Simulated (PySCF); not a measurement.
C₆H₆O₄Ru (cis-RuMe2(CO)4)

```xyz
17

Ru   -0.4068    0.0043   -0.4084
C    -0.3475   -0.0274    1.7818
H    -1.2282   -0.5270    2.2104
H    -0.3084    0.9890    2.1985
H     0.5552   -0.5596    2.1118
C    -0.2481   -0.0008   -2.3398
O    -0.1156   -0.0075   -3.4720
C     1.7815    0.0081   -0.3075
H     2.2284    0.5996   -1.1194
H     2.1910   -1.0095   -0.3785
H     2.0977    0.4344    0.6544
C    -2.3416    0.0353   -0.2971
O    -3.4768    0.0604   -0.1971
C    -0.1665    1.9061   -0.1978
O     0.0365    3.0091   -0.0085
C    -0.2262   -1.9044   -0.1845
O    -0.0532   -3.0108    0.0140
```

Geometry: PBE0-D3(BJ)/def2-SVP; core potentials replace the inner electrons of Ru.

Level of theory: CAM-B3LYP/def2-SVPD, SCF density, gas phase, scalar-relativistic core potentials on the heavy atoms in PySCF.

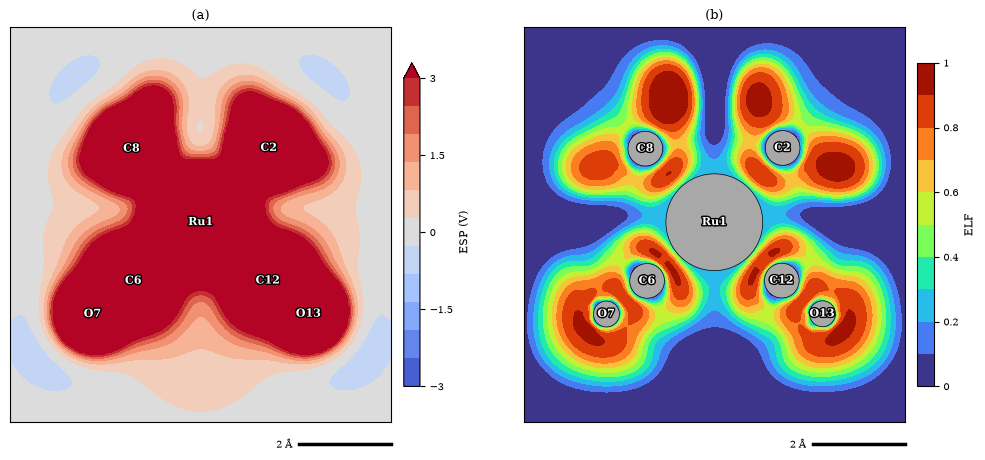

Figure 1. (a) molecular electrostatic potential; (b) ELF on the plane of atoms C6, Ru1 and C12. Grey discs cover the atomic cores in the ELF map.

Question: What do the fields say about this system?

Answer:
- Atoms in the plane: Ru, C and O.
- C–O (1.14 Å): the ELF peaks at about 0.85 between the atoms (a short, multiple covalent bond).
- C–Ru (1.94 Å): the ELF peaks at about 0.90 in the valence shell of C, 0.6 Å from its nucleus, and is about 0.20 at the midpoint.
- C–Ru (2.19 Å): the ELF peaks at about 0.90 in the valence shell of C, 0.7 Å from its nucleus, and is about 0.40 at the midpoint.
- The ELF also peaks beside O7 and O13, away from the bonds: lone-pair regions.
- In this plane, outside the dense part of the molecule, the potential is most negative (−0.4 V) near O7.

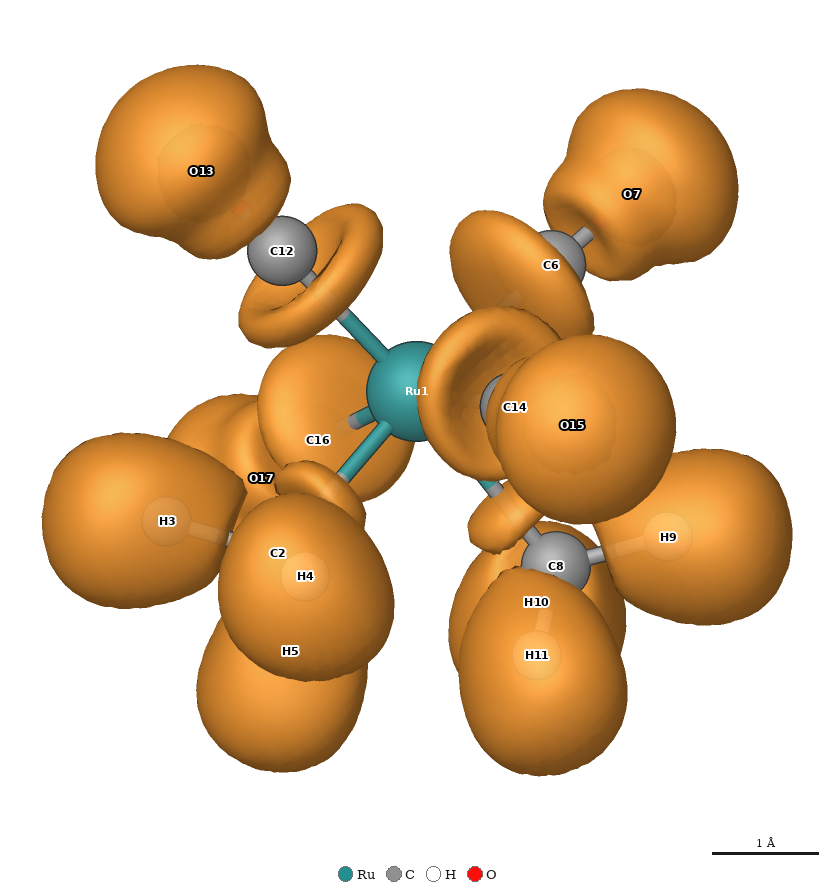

Figure 2. Isosurface of the electron localisation function at 0.75 (orange), seen at a tilt. Only the valence region is drawn (cores and ρ < 0.01 e/Å³ removed).

Question: What do the ELF domains correspond to?

Answer: The surface consists of six regions around hydrogen nuclei, six lobes of the valence shell of C pointing towards Ru (polar bonds) and four regions on O in which the atom's valence shell and bonds are merged. Along the contacts the grid gives the following. C–Ru (1.93 Å): the ELF peaks at about 0.90 in the valence shell of C, 0.6 Å from its nucleus, and is about 0.20 at the midpoint.

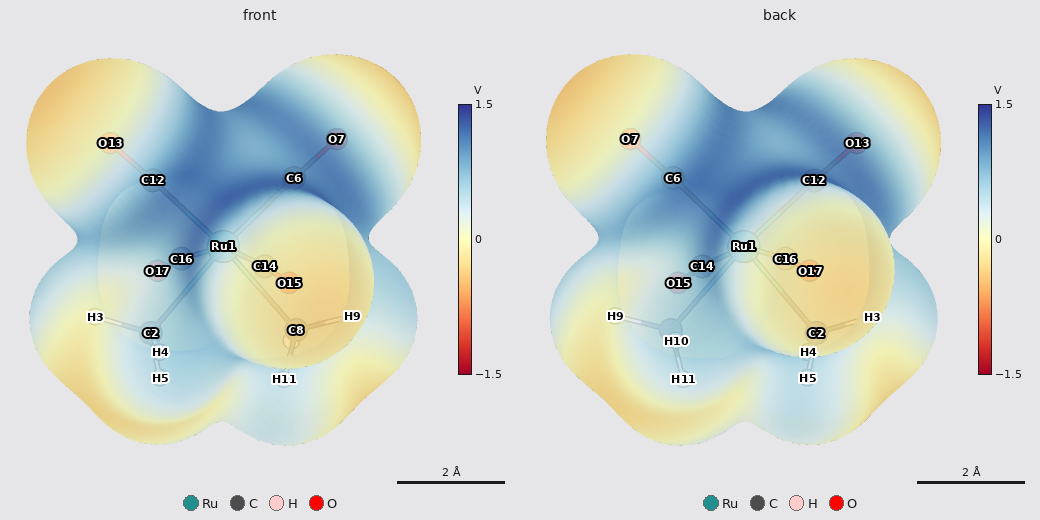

Figure 3. The electrostatic potential painted on the density surface at 0.002 e/bohr³, seen from the front and from behind; the colour scale runs from red (negative) to blue (positive).

Question: Which sites attract a positive test charge, and which a negative one?

Answer: A positive charge is drawn to the negative regions and a negative charge to the positive ones. The most negative region (about −0.4 V) lies over O7, O13 and O15, the most positive (about +1.3 V) over C14 and C16.

Question: How polar is the molecule by this calculation?

Answer: Its dipole moment is 0.71 D.

Timing: the TDDFT CAM-B3LYP/def2-SVPD run behind this (17 atoms in its input) took 2.9 min of wall time on one thread of Arm Neoverse V2, with a peak memory of 1.8 GiB. The host was shared with other jobs, which can slow a run.
